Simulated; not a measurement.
# Work function of Sc/Cu(110)

A slab of Sc/Cu(110) between vacuum on both sides (r²SCAN, 4 × 6 k-points in the plane). The curve is the electrostatic potential energy of an electron, averaged over planes parallel to the surface; zero is the Fermi level.

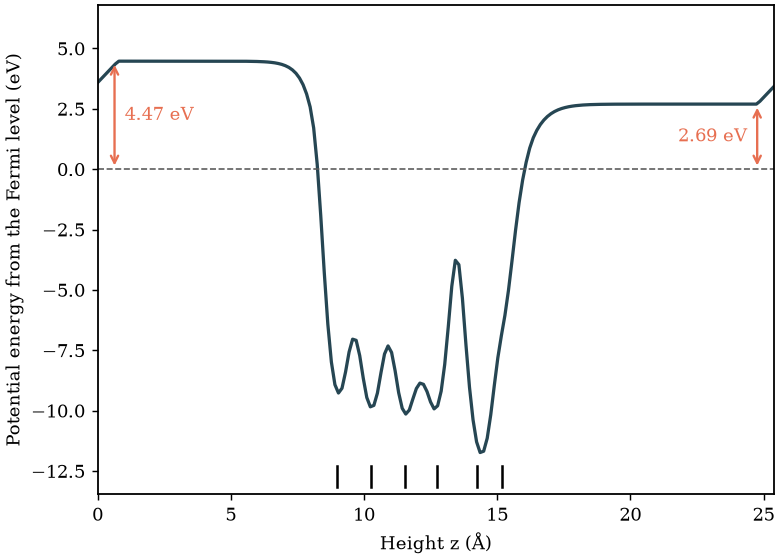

Away from the slab the potential is flat, and its height above the Fermi level is the work function: 2.69 eV on the upper face and 4.47 eV on the lower one. The difference of 1.78 eV is the step that the slab's dipole makes between its two sides. The kink at the cell's edge is the counter-step of the dipole correction. The ticks at the foot mark the six atomic layers, the adsorbate among them, 6.2 Å from the first to the last. There is one Sc atom to 18.4 Å² of surface. Sc sits on the upper face alone. The lower face is bare. Near the atoms the curve depends on how their cores are smoothed; only its flat parts count here. With so few layers the work function can still change by about a tenth of an eV as the slab grows.

Values given without a source come from calculations.

The run (relaxation of atoms and DOS, r2SCAN, ScCu10, 22 atoms, k-mesh 4×6×1, cutoff 500 eV) took 48 min on 4 threads of Arm Neoverse V1, shared host.
